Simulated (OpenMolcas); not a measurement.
# Excited-state calculation, with input and output: SrO (part 1 of 3)

SrO, SMILES [O][Sr], computed with CASSCF/ANO-RCC-VTZP, DKH2 (OpenMolcas 26.06).

The geometry comes from this level: PBE0-D4/def2-TZVP.

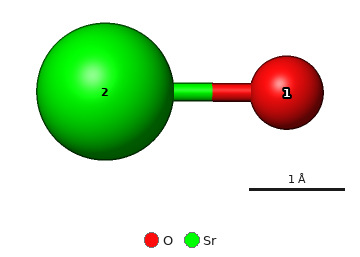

Fig. 1: The structure as given in the input (ball-and-stick view, seen on its broad side; atoms are numbered from 1 in the order of the input). Sticks mark near contacts. Bond lengths as drawn: O–Sr 1.91 Å.

The input:
```
&gateway
 coord
 2
 angstrom
 O        0.000000       0.000000       0.045510
 Sr       0.000000       0.000000       1.957660
 basis = ANO-RCC-MB
 group = NoSym

&seward

&rasscf
 fileorb = $CurrDir/step1.ScfOrb
 spin = 1
 nactel = 4 0 0
 inactive = 21
 ras2 = 4
 ciroot = 3 3 1
 orblisting = Nothing
>>> COPY $Project.RunFile RUNFIL1
>>> COPY $Project.RasOrb INPORB

&gateway
 coord
 2
 angstrom
 O        0.000000       0.000000       0.045510
 Sr       0.000000       0.000000       1.957660
 basis = ANO-RCC-VTZP
 group = NoSym
 ricd

&seward
>>> COPY $Project.RunFile RUNFIL2

&expbas

&rasscf
 fileorb = $Project.ExpOrb
 spin = 1
 nactel = 4 0 0
 inactive = 21
 ras2 = 4
 ciroot = 3 3 1
 orblisting = Nothing
```

Machine: 1 thread of Arm Neoverse V2, 24 GiB of memory available, shared host.

Run as:
```bash
export MOLCAS_MEM=1860
pymolcas step2.input > step2.log
```

Output:
```
--- Start Module: gateway ---

                                              &GATEWAY

                       available to each process: 1.9 GB of memory, 1 thread

++    Symmetry information:
      ---------------------

                    Character Table for C1

                             E
                    a        1  x, y, xy, Rz, z, xz, Ry, yz, Rx, I
--

++    Basis set information:
      ----------------------

      Basis set label: O.ANO-RCC...2S1P.

      Electronic valence basis set:
      ------------------
      Associated Effective Charge   8.000000 au
      Associated Actual Charge      8.000000 au
      Nuclear Model: Point charge

      Shell  nPrim  nBasis  Cartesian Spherical Contaminant
         s      14       2        X
         p       9       1        X

      Basis set label: SR.ANO-RCC...5S4P1D.

      Electronic valence basis set:
      ------------------
      Associated Effective Charge  38.000000 au
      Associated Actual Charge     38.000000 au
      Nuclear Model: Point charge

      Shell  nPrim  nBasis  Cartesian Spherical Contaminant
         s      23       5        X
         p      19       4        X
         d      12       1                 X
--

++    Molecular structure info:
      -------------------------

                    ************************************************
                    **** Cartesian Coordinates / bohr, angstrom ****
                    ************************************************

     Center  Label                x              y              z                     x              y              z
        1      O1               0.000000       0.000000       0.086001              0.000000       0.000000       0.045510
        2      SR2              0.000000       0.000000       3.699441              0.000000       0.000000       1.957660
--

            Nuclear Potential Energy             84.13036216 au

--- Stop Module: gateway /rc=_RC_ALL_IS_WELL_ ---

--- Start Module: seward ---

                                              &SEWARD

                       available to each process: 1.9 GB of memory, 1 thread

               SEWARD will generate:
                  Multipole Moment integrals up to order  2
                  Kinetic Energy integrals
                  Nuclear Attraction integrals (point charge)
                  One-Electron Hamiltonian integrals
                  Velocity integrals
                  Relativistic Douglas-Kroll-Hess integrals:
                    - Parametrization         : EXP
                    - DKH order of Hamiltonian: 2
                    - DKH order of Properties : 0
                         - multipole moment operators
                         - electric potential operators
                         - contact operators
                  Orbital angular momentum around (  0.0000   0.0000   3.1432 )
                  Velocity quadrupole around (  0.0000   0.0000   3.1432 )
                  Atomic mean-field integrals
                  Two-Electron Repulsion integrals

                   Integrals are discarded if absolute value <: 1.00E-14
                   Integral cutoff threshold is set to       <: 1.00E-16

            Nuclear Potential Energy             84.13036216 au

      Basis set specifications :
      Symmetry species         a
      Basis functions           27

--- Stop Module: seward /rc=_RC_ALL_IS_WELL_ ---
--- Module seward spent 1 second ---

--- Start Module: rasscf ---

                                              &RASSCF

                       available to each process: 1.9 GB of memory, 1 thread

      Header of the ONEINT file:
      --------------------------

      OrdInt status: non-squared

      Cartesian coordinates in angstrom:
      -----------------------------------------------------
      No.  Label        X            Y            Z
      -----------------------------------------------------
       1   O1         0.00000000   0.00000000   0.04551000
       2   SR2        0.00000000   0.00000000   1.95766000
      -----------------------------------------------------
      Nuclear repulsion energy =   84.13036216

++    Wave function specifications:
      -----------------------------

      Number of closed shell electrons          42
      Number of electrons in active shells       4
      Max number of holes in RAS1 space          0
      Max nr of electrons in RAS3 space          0
      Number of inactive orbitals               21
      Number of active orbitals                  4
      Number of secondary orbitals               2
      Spin quantum number                      0.0
      State symmetry                             1
--

++    Orbital specifications:
      -----------------------

      Symmetry species                           1
                                                 a
      Frozen orbitals                            0
      Inactive orbitals                         21
      Active orbitals                            4
      RAS1 orbitals                              0
      RAS2 orbitals                              4
      RAS3 orbitals                              0
      Secondary orbitals                         2
      Deleted orbitals                           0
      Number of basis functions                 27
--

++    CI expansion specifications:
      ----------------------------

      Number of CSFs                            20
      Number of spin combinations               21
      Number of determinants                    36
      Number of root(s) required                 3
      Root chosen for geometry opt.              3
      CI roots used                              1     2     3
      weights                                0.333 0.333 0.333
      highest root included in the CI            3
      max. size of the explicit Hamiltonian     20
--

++    Optimization specifications:
      ----------------------------

      RASSCF algorithm: Conventional
      Maximum number of macro iterations       200
      Maximum number of SX iterations          100
      Threshold for RASSCF energy            1.000E-08
      Threshold for max MO rotation          1.000E-01
      Threshold for max BLB element          1.000E-04
      Level shift parameter                  5.000E-01
      Make Quasi-Newton update
--

      The MO-coefficients are taken from the file:
      step1.ScfOrb
      Title: SCF orbitals

      Total molecular charge    0.00

      ************************************************************************************************************************
      *                                            Wave function control section                                             *
      ************************************************************************************************************************

                                         RASSCF iterations: Energy and convergence statistics
                                         ----------------------------------------------------

          iter iter root      energy       change     param      element    value   shift minimum  type update hh:mm:ss
 Nr of preliminary CI iterations:   1
      Total energies have been shifted. Add                -3000.00 au
        1   1   20    0  -251.76119803    0.00E+00   3.13E-02   21  26 1 -4.02E-02*  0.39   0.00    SX    NO    0:00:00
        2   1   11    0  -251.76669675   -5.50E-03*  2.42E-02   21  26 1 -2.44E-02*  0.39   0.00    SX    NO    0:00:00
        3   1   10    0  -251.76867379   -1.98E-03*  1.82E-02   21  26 1 -2.09E-02*  0.39   0.00    SX    NO    0:00:00
        4   1   10    0  -251.76981209   -1.14E-03*  1.36E-02   21  26 1 -1.59E-02*  0.39   0.00    SX    NO    0:00:00
        5   1   10    0  -251.77044690   -6.35E-04*  3.77E-02   21  26 1 -1.22E-02*  0.39   1.78    QN   YES    0:00:00
        6   1    9    0  -251.77126958   -8.23E-04*  3.67E-03   17  27 1  4.01E-03*  0.39   0.94    QN   YES    0:00:00
        7   1    9    0  -251.77126225    7.33E-06*  1.72E-03   21  26 1 -3.18E-03*  0.39   0.33    LS   YES    0:00:00
        8   1    9    0  -251.77126913   -6.88E-06*  4.29E-03   24  27 1  1.48E-03*  0.39   2.50    QN   YES    0:00:00
        9   1    8    0  -251.77128541   -1.63E-05*  2.22E-03   24  27 1  8.46E-04*  0.39   1.52    LS   YES    0:00:00
       10   1    8    0  -251.77128856   -3.16E-06* -1.47E-03   17  27 1 -1.09E-03*  0.39   1.28    QN   YES    0:00:00
       11   1    7    0  -251.77129104   -2.48E-06*  1.36E-03   17  27 1 -5.34E-04*  0.39   1.39    QN   YES    0:00:00
       12   1    7    0  -251.77129210   -1.06E-06*  1.04E-03   23  27 1  1.01E-04*  0.39   1.22    QN   YES    0:00:00
       13   1    7    0  -251.77129233   -2.29E-07*  1.73E-03   17  27 1  1.36E-04*  0.39   1.74    QN   YES    0:00:00
       14   1    7    0  -251.77129255   -2.25E-07* -1.80E-03   20  27 1 -1.75E-04*  0.39   1.73    QN   YES    0:00:00
       15   1    7    0  -251.77129273   -1.77E-07* -1.13E-03   20  27 1 -1.16E-04*  0.39   1.57    QN   YES    0:00:00
       16   1    6    0  -251.77129281   -8.24E-08*  2.72E-04   23  27 1 -7.14E-05   0.39   1.40    QN   YES    0:00:00
       17   1    6    0  -251.77129283   -2.10E-08* -7.31E-05   17  27 1 -3.40E-05   0.39   1.31    QN   YES    0:00:00
       18   1    5    0  -251.77129284   -3.84E-09  -3.02E-05   20  27 1  1.83E-05   0.39   1.33    QN   YES    0:00:00
      Convergence after 18 iterations
       19   1    5    0  -251.77129284   -8.13E-10  -3.02E-05   20  27 1  6.92E-06   0.39   1.33    QN   YES    0:00:00

      ************************************************************************************************************************
                                                      Wave function printout:
                       occupation of active orbitals, and spin coupling of open shells (u,d: Spin up or down)
      ************************************************************************************************************************

      Note: transformation to natural orbitals
      has been made, which may change the order of the CSFs.

      printout of CI-coefficients larger than  0.05 for root  1
      energy=   -3251.825920
      conf/sym  1111     Coeff  Weight
             1  2200  -0.46127 0.21277
             2  2ud0   0.84958 0.72178
             6  2020   0.20031 0.04013
            10  udud   0.12482 0.01558
            15  uudd   0.07040 0.00496

      printout of CI-coefficients larger than  0.05 for root  2
      energy=   -3251.778275
      conf/sym  1111     Coeff  Weight
             4  u2d0   0.97864 0.95773
             9  ud20   0.12205 0.01490
            13  02ud   0.16265 0.02646

      printout of CI-coefficients larger than  0.05 for root  3
      energy=   -3251.709683
      conf/sym  1111     Coeff  Weight
             1  2200   0.45672 0.20859
             2  2ud0   0.29842 0.08906
             5  u20d  -0.80540 0.64868
            10  udud  -0.06498 0.00422
            14  0202  -0.20505 0.04204
            15  uudd   0.05485 0.00301

      Natural orbitals and occupation numbers for root  1
      sym 1:   1.979367   1.353013   0.647145   0.020475

      Natural orbitals and occupation numbers for root  2
      sym 1:   1.000555   1.998571   0.999819   0.001055

      Natural orbitals and occupation numbers for root  3
      sym 1:   1.378076   1.914858   0.083863   0.623203

      ************************************************************************************************************************
      *                                                    Final results                                                     *
      ************************************************************************************************************************

++    Final optimization conditions:
      ------------------------------

      Average CI energy                           -3251.77129284
      RASSCF energy for state  3                  -3251.70968314
      Super-CI energy                                -0.00000000
      RASSCF energy change                           -0.00000000
      Max change in MO coefficients               2.930E-05
      Max non-diagonal density matrix element    -3.018E-05
      Maximum BLB matrix element                  6.916E-06
      (orbital pair  20,  27 in symmetry   1)
      Norm of electronic gradient            1.279E-02
--

      Final state energy(ies):
      ------------------------

::    RASSCF root number  1 Total energy:  -3251.82591993
::    RASSCF root number  2 Total energy:  -3251.77827544
::    RASSCF root number  3 Total energy:  -3251.70968314
      Von Neumann Entropy (Root   1) =  0.99063

      Mulliken population analysis for root number:  1
      -----------------------------------------------

++    Molecular charges:
      ------------------

      Mulliken charges per centre
      ---------------------------

                O1      SR2
      Total    8.7809 37.2191

      N-E     -0.7809  0.7809

      Total electronic charge=   46.000000

      Total            charge=   -0.000000
--

      Expectation values of various properties for root number:  1
      -----------------------------------------------------------

++    Molecular properties:
      ---------------------

      Charge (e):
                      =   -0.0000
      Dipole Moment (debye):
      Origin of the operator (angstrom)=    0.0000    0.0000    1.6633
                   X= -6.9238E-11               Y= -1.0097E-10               Z=  2.2444E+00           Total=  2.2444E+00
      Quadrupole Moment (debye*angstrom):
      Origin of the operator (angstrom)=    0.0000    0.0000    1.6633
                  XX= -3.0302E+01              XY=  9.2526E-03              XZ=  2.2122E-11              YY= -3.0956E+01
                  YZ= -4.1425E-11              ZZ= -4.5659E+01
      In traceless form (debye*angstrom)
                  XX=  8.0050E+00              XY=  1.3879E-02              XZ=  3.3183E-11              YY=  7.0254E+00
                  YZ= -6.2137E-11              ZZ= -1.5030E+01
--

      LoProp population analysis for root number:  1
      -----------------------------------------------

++    LoProp analysis:
      ----------------

++    Static properties:
      ------------------

      LoProp Charges per center

                   O1       SR2
      Nuclear      8.0000  38.0000
      Electronic  -8.9112 -37.0888

      Total       -0.9112   0.9112
--

      Natural Bond Order analysis for root number:  1
```

Time and hardware: the OpenMolcas run behind this (2 atoms in its input) needed 17 s (wall time) on one thread of Arm Neoverse V2. The machine was shared, so the time is rough.
